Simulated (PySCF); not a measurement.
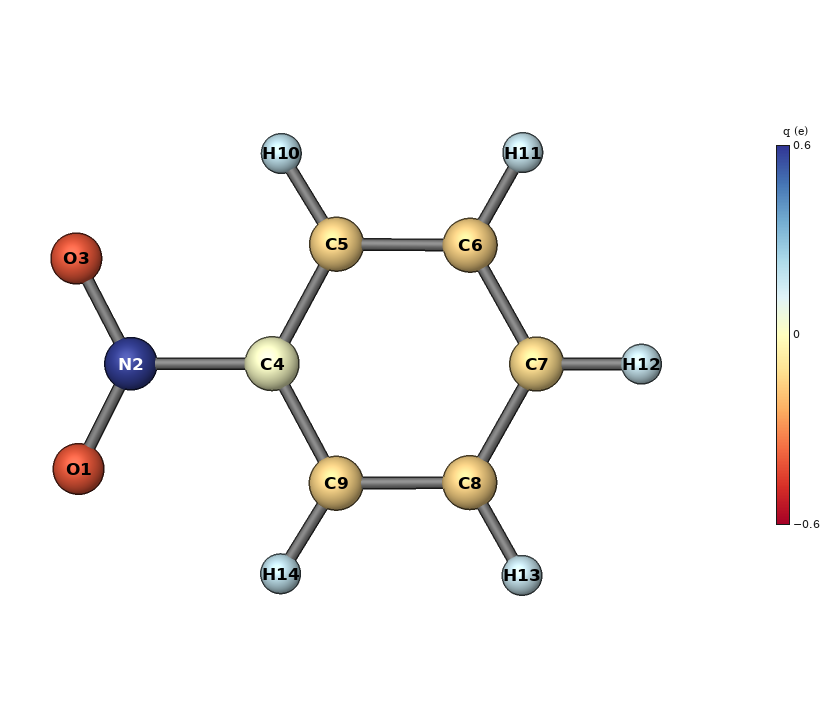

Atoms are coloured by their IAO charges. The computed structure is the end point of a PBE0-D3(BJ)/def2-SVP optimisation. No frequency run is at hand to confirm it as a minimum. Properties computed with PBE0/pcSseg-1 in chloroform (IEF-PCM) (PySCF 2.14.0).

List the IAO charges.

```
atom  value (e)
  O1      −0.40
  N2       0.58
  O3      −0.40
  C4       0.02
  C5      −0.14
  C6      −0.14
  C7      −0.13
  C8      −0.14
  C9      −0.14
 H10       0.19
 H11       0.17
 H12       0.17
 H13       0.17
 H14       0.19
```

The PBE0/pcSseg-1 NMR shielding run behind this (14 atoms in its input) took 36 s (wall time) on one thread of Intel Xeon Platinum 8488C, with a peak memory of 1.2 GiB. The host was shared with other jobs.
